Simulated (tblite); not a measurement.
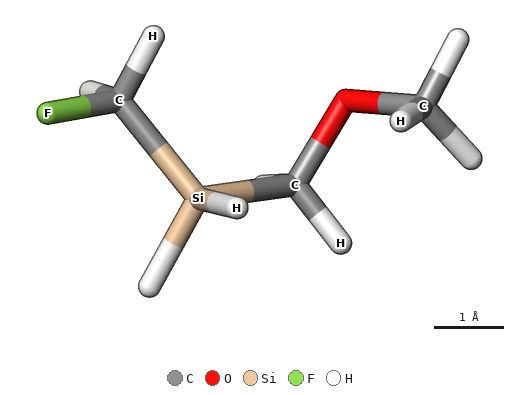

*The input geometry (stick view, seen at a tilt).*

Bond lengths as drawn: C–F 1.36 Å, C–H 1.08 to 1.10 Å, C–O 1.44 Å, C–Si 1.84 to 1.88 Å and H–Si 1.50 to 1.51 Å.

## C$_{3}$H$_{9}$FOSi: geometry relaxation

C$_{3}$H$_{9}$FOSi, SMILES COC[SiH2]CF, computed with GFN2-xTB geometry optimisation, gas phase (tblite 0.8.0).

**What the program printed**
```
step      E/eV     max force
  0    -585.09760    2.464
  1    -585.21357    0.910
  2    -585.23791    0.299
  3    -585.24780    0.314
  4    -585.26055    0.341
  5    -585.27055    0.328
  6    -585.27628    0.190
  7    -585.27863    0.103
  8    -585.28006    0.120
  9    -585.28169    0.101
 10    -585.28294    0.105
 11    -585.28360    0.067
 12    -585.28404    0.065
 13    -585.28458    0.071
 14    -585.28522    0.066
 15    -585.28579    0.070
 16    -585.28625    0.063
 17    -585.28674    0.072
 18    -585.28746    0.076
 19    -585.28845    0.111
 20    -585.28946    0.113
 21    -585.29032    0.082
 22    -585.29110    0.080
 23    -585.29193    0.078
 24    -585.29283    0.091
 25    -585.29356    0.070
 26    -585.29411    0.058
 27    -585.29463    0.060
 28    -585.29521    0.064
 29    -585.29572    0.057
 30    -585.29611    0.055
 31    -585.29643    0.055
 32    -585.29674    0.049
 33    -585.29703    0.044
 34    -585.29724    0.036
 35    -585.29724    0.036
 36    -585.29733    0.026
 37    -585.29755    0.027
 38    -585.29761    0.025
 39    -585.29778    0.021
 40    -585.29787    0.024
 41    -585.29798    0.029
 42    -585.29806    0.024
 43    -585.29814    0.023
 44    -585.29821    0.018
 45    -585.29830    0.026
 46    -585.29839    0.030
 47    -585.29847    0.021
 48    -585.29855    0.027
 49    -585.29863    0.028
 50    -585.29873    0.026
 51    -585.29882    0.023
 52    -585.29890    0.018
 53    -585.29897    0.020
 54    -585.29904    0.022
 55    -585.29913    0.026
 56    -585.29924    0.026
 57    -585.29937    0.028
 58    -585.29953    0.033
 59    -585.29975    0.035
 60    -585.30005    0.047
 61    -585.30044    0.063
 62    -585.30095    0.069
 63    -585.30155    0.074
 64    -585.30222    0.081
 65    -585.30290    0.081
 66    -585.30352    0.066
 67    -585.30412    0.066
 68    -585.30465    0.080
 69    -585.30461    0.107
 70    -585.30534    0.041
 71    -585.30558    0.036
 72    -585.30603    0.052
 73    -585.30630    0.062
 74    -585.30660    0.045
 75    -585.30675    0.030
 76    -585.30688    0.028
 77    -585.30704    0.045
 78    -585.30726    0.060
 79    -585.30748    0.059
 80    -585.30766    0.032
 81    -585.30778    0.026
 82    -585.30788    0.026
 83    -585.30796    0.026
 84    -585.30806    0.021
 85    -585.30813    0.020
 86    -585.30820    0.023
 87    -585.30828    0.025
 88    -585.30839    0.026
 89    -585.30849    0.023
 90    -585.30857    0.021
 91    -585.30864    0.023
 92    -585.30872    0.022
 93    -585.30882    0.028
 94    -585.30894    0.025
 95    -585.30903    0.026
 96    -585.30911    0.025
 97    -585.30921    0.024
 98    -585.30939    0.034
 99    -585.30953    0.026
100    -585.30962    0.016
101    -585.30966    0.012
102    -585.30968    0.020
103    -585.30973    0.023
104    -585.30978    0.019
105    -585.30982    0.016
106    -585.30986    0.020
107    -585.30992    0.023
108    -585.31002    0.032
109    -585.31016    0.034
110    -585.31029    0.026
111    -585.31040    0.027
112    -585.31053    0.026
113    -585.31071    0.031
114    -585.31095    0.036
115    -585.31119    0.036
116    -585.31140    0.036
117    -585.31158    0.041
118    -585.31175    0.035
119    -585.31190    0.025
120    -585.31198    0.022
121    -585.31207    0.022
122    -585.31212    0.018
123    -585.31218    0.012
124    -585.31221    0.010
125    -585.31223    0.013
126    -585.31225    0.012
127    -585.31226    0.007
128    -585.31227    0.006
129    -585.31228    0.006
130    -585.31229    0.009
131    -585.31229    0.006
132    -585.31230    0.005
133    -585.31230    0.004
134    -585.31230    0.004
135    -585.31231    0.004
```

**Trajectory as extended XYZ (Å, eV, eV/Å), 7 of the 12 frames kept, from step=0 to step=135**
```
15
Properties=species:S:1:pos:R:3:forces:R:3 step=0 energy=-585.09760
C     2.1059    1.0459    0.1016   -0.7220   0.4150  -0.4960
O     1.0609    0.8900   -0.8752    0.6490  -0.5010   0.8300
C     0.6106   -0.4750   -0.9591   -0.0110   0.5520  -0.9470
Si   -0.8350   -0.9777    0.1365    1.1680  -1.6900   1.3610
C    -2.2547    0.1714   -0.0702   -0.5120   1.0090  -0.7510
F    -3.3045   -0.2369    0.6926   -0.5740  -0.0350   0.3490
H     1.7474    0.7670    1.0948    0.0290  -0.1300   0.0150
H     2.3889    2.1087    0.1272   -0.2040  -0.3180  -0.1880
H     2.9804    0.4536   -0.1719    0.0060  -0.1050   0.0130
H     1.4371   -1.1668   -0.8350    0.2910  -0.0410  -0.0100
H     0.2519   -0.5928   -1.9967    0.2890   0.1100   0.0920
H    -1.2233   -2.3859   -0.1979    0.1160   0.5170   0.0340
H    -0.3694   -0.9922    1.5700   -0.2660   0.0560  -0.4890
H    -1.9960    1.1924    0.2213   -0.1610   0.1110   0.0810
H    -2.6046    0.2064   -1.1120   -0.0990   0.0510   0.1060
15
Properties=species:S:1:pos:R:3:forces:R:3 step=24 energy=-585.29283
C     2.0224    1.0157    0.1259   -0.0200   0.0130  -0.0040
O     1.0264    0.8437   -0.8434    0.0320   0.0330  -0.0290
C     0.6280   -0.5095   -1.0301    0.0270   0.0250  -0.0470
Si   -0.7572   -1.0213    0.1831   -0.0800   0.0370   0.0210
C    -2.2102    0.2012   -0.0789   -0.0240   0.0290  -0.0150
F    -3.2810   -0.1906    0.7057   -0.0040   0.0460  -0.0180
H     1.6815    0.7199    1.1242   -0.0150  -0.0110   0.0160
H     2.2671    2.0763    0.1261    0.0080   0.0110   0.0200
H     2.9206    0.4359   -0.1228    0.0040  -0.0010   0.0050
H     1.5002   -1.1672   -0.9614    0.0430  -0.0290   0.0050
H     0.2753   -0.5596   -2.0626   -0.0350  -0.0160  -0.0300
H    -1.1898   -2.3837   -0.1317    0.0090  -0.0140   0.0130
H    -0.3371   -0.9095    1.5826    0.0260  -0.0320   0.0140
H    -1.9695    1.2270    0.2176    0.0080  -0.0450   0.0170
H    -2.5811    0.2297   -1.1085    0.0220  -0.0440   0.0310
15
Properties=species:S:1:pos:R:3:forces:R:3 step=49 energy=-585.29863
C     1.9916    1.0143    0.1332   -0.0090  -0.0030  -0.0040
O     1.0453    0.8385   -0.8852   -0.0010   0.0070  -0.0060
C     0.6260   -0.5107   -1.0518    0.0040   0.0030   0.0090
Si   -0.7399   -1.0184    0.1945   -0.0140  -0.0070   0.0050
C    -2.1871    0.2105   -0.0721    0.0130  -0.0090   0.0020
F    -3.2655   -0.1429    0.7182    0.0070   0.0130  -0.0040
H     1.6041    0.7081    1.1118   -0.0070   0.0010  -0.0070
H     2.2290    2.0768    0.1562   -0.0020  -0.0130  -0.0110
H     2.9048    0.4411   -0.0753   -0.0050   0.0070   0.0130
H     1.4943   -1.1783   -1.0014    0.0120  -0.0040   0.0010
H     0.2414   -0.5652   -2.0738    0.0070   0.0120   0.0050
H    -1.1676   -2.3846   -0.1164   -0.0010   0.0110   0.0080
H    -0.2976   -0.9319    1.5913   -0.0060  -0.0040  -0.0270
H    -1.9310    1.2383    0.2001    0.0070  -0.0130   0.0020
H    -2.5521    0.2124   -1.1035   -0.0060  -0.0020   0.0140
15
Properties=species:S:1:pos:R:3:forces:R:3 step=73 energy=-585.30630
C     1.8713    1.0582    0.1539   -0.0080  -0.0080  -0.0080
O     1.0613    0.7995   -0.9605   -0.0070  -0.0150   0.0070
C     0.6599   -0.5576   -1.0888    0.0030   0.0010  -0.0020
Si   -0.7229   -1.0834    0.1363    0.0600   0.0000  -0.0170
C    -2.0965    0.2404   -0.0304   -0.0160   0.0100   0.0120
F    -3.0875    0.0344    0.9111   -0.0090  -0.0130   0.0080
H     1.3355    0.9044    1.0992    0.0010  -0.0150  -0.0360
H     2.1715    2.1025    0.0763   -0.0010  -0.0170   0.0100
H     2.7664    0.4215    0.1502   -0.0280   0.0120   0.0040
H     1.5372   -1.2143   -1.0108   -0.0150   0.0220   0.0160
H     0.2932   -0.6368   -2.1158    0.0110  -0.0080   0.0140
H    -1.2076   -2.4084   -0.2560   -0.0180   0.0090  -0.0090
H    -0.2689   -1.1217    1.5294    0.0090   0.0090   0.0110
H    -1.7236    1.2546    0.1356    0.0080   0.0140   0.0000
H    -2.5935    0.2148   -1.0040    0.0070   0.0020  -0.0110
15
Properties=species:S:1:pos:R:3:forces:R:3 step=85 energy=-585.30813
C     1.8240    1.0654    0.1542   -0.0010   0.0060  -0.0110
O     1.0608    0.7899   -0.9881   -0.0010  -0.0030  -0.0030
C     0.6742   -0.5713   -1.1009    0.0050  -0.0090  -0.0050
Si   -0.7099   -1.0933    0.1204   -0.0010  -0.0120   0.0070
C    -2.0649    0.2536   -0.0130    0.0050   0.0000   0.0060
F    -3.0271    0.0717    0.9625   -0.0120  -0.0050   0.0020
H     1.2422    0.9433    1.0761    0.0010  -0.0100  -0.0110
H     2.1480    2.1009    0.0668   -0.0030   0.0110   0.0040
H     2.7046    0.4124    0.2060    0.0030   0.0070   0.0140
H     1.5577   -1.2145   -0.9959    0.0100  -0.0150   0.0000
H     0.3244   -0.6759   -2.1302   -0.0020   0.0050  -0.0100
H    -1.2329   -2.3953   -0.2988    0.0020  -0.0020   0.0070
H    -0.2432   -1.1642    1.5087   -0.0020  -0.0040  -0.0020
H    -1.6702    1.2633    0.1288   -0.0080   0.0100  -0.0010
H    -2.5921    0.2220   -0.9707    0.0020   0.0200   0.0020
15
Properties=species:S:1:pos:R:3:forces:R:3 step=110 energy=-585.31029
C     1.7810    1.0781    0.1419   -0.0070   0.0010  -0.0080
O     1.0826    0.7577   -1.0296   -0.0060  -0.0090  -0.0210
C     0.6935   -0.6049   -1.1125   -0.0060  -0.0060   0.0080
Si   -0.7030   -1.1040    0.1074   -0.0030   0.0220  -0.0060
C    -2.0290    0.2764    0.0144   -0.0090   0.0120  -0.0020
F    -3.0093    0.0693    0.9672   -0.0010  -0.0160  -0.0040
H     1.1547    0.9530    1.0332    0.0130   0.0010   0.0210
H     2.0763    2.1221    0.0515   -0.0070   0.0020  -0.0070
H     2.6785    0.4565    0.2531   -0.0060  -0.0130   0.0020
H     1.5717   -1.2522   -0.9811    0.0040   0.0210  -0.0080
H     0.3539   -0.7309   -2.1434    0.0110   0.0000   0.0140
H    -1.2598   -2.3867   -0.3266    0.0000   0.0010   0.0100
H    -0.2307   -1.1999    1.4921    0.0020  -0.0240   0.0100
H    -1.6218    1.2725    0.2090    0.0090  -0.0010  -0.0070
H    -2.5430    0.3009   -0.9506    0.0050   0.0080   0.0000
15
Properties=species:S:1:pos:R:3:forces:R:3 step=135 energy=-585.31231
C     1.7589    1.0948    0.1129    0.0010   0.0010   0.0010
O     1.0525    0.7424   -1.0440    0.0000  -0.0020   0.0000
C     0.6963   -0.6307   -1.0981   -0.0010  -0.0020   0.0010
Si   -0.7083   -1.1196    0.1163    0.0000   0.0030  -0.0010
C    -1.9986    0.2945    0.0357   -0.0030   0.0020  -0.0010
F    -3.0614    0.0258    0.8779    0.0010  -0.0020   0.0010
H     1.1546    0.9560    1.0181    0.0010   0.0010   0.0000
H     2.0184    2.1469    0.0089    0.0010   0.0010   0.0010
H     2.6769    0.5015    0.2132    0.0000   0.0010   0.0010
H     1.5887   -1.2516   -0.9420   -0.0010   0.0010  -0.0010
H     0.3728   -0.7904   -2.1291   -0.0010  -0.0010   0.0010
H    -1.2988   -2.3816   -0.3320   -0.0020  -0.0010  -0.0010
H    -0.2379   -1.2571    1.4993    0.0030  -0.0010   0.0010
H    -1.5944    1.2599    0.3528    0.0010   0.0000  -0.0010
H    -2.4242    0.4173   -0.9641    0.0000   0.0000  -0.0020
```

This output came from the following input.

**Input file**
```
{"job": {"xc": "GFN2-xTB", "basis": "xTB", "kind": "relax"}, "charge": 0, "multiplicity": 1}
C      2.105900     1.045900     0.101600
O      1.060900     0.890000    -0.875200
C      0.610600    -0.475000    -0.959100
Si    -0.835000    -0.977700     0.136500
C     -2.254700     0.171400    -0.070200
F     -3.304500    -0.236900     0.692600
H      1.747400     0.767000     1.094800
H      2.388900     2.108700     0.127200
H      2.980400     0.453600    -0.171900
H      1.437100    -1.166800    -0.835000
H      0.251900    -0.592800    -1.996700
H     -1.223300    -2.385900    -0.197900
H     -0.369400    -0.992200     1.570000
H     -1.996000     1.192400     0.221300
H     -2.604600     0.206400    -1.112000
```

The first line tells a small driver script what to run in tblite; the rest is the geometry in Å.

Command:
```bash
OMP_NUM_THREADS=1 python <driver script> task.json out
```

**Results in brief**

```tsv
quantity	value
outcome	converged
total energy	−585.3123 eV
hardware	1 CPU thread, shared host
wall time	0.74 s
peak memory	0.19 GiB
```

Hardware used: one thread of Intel Xeon at 2.8 GHz. The machine was shared with other jobs.
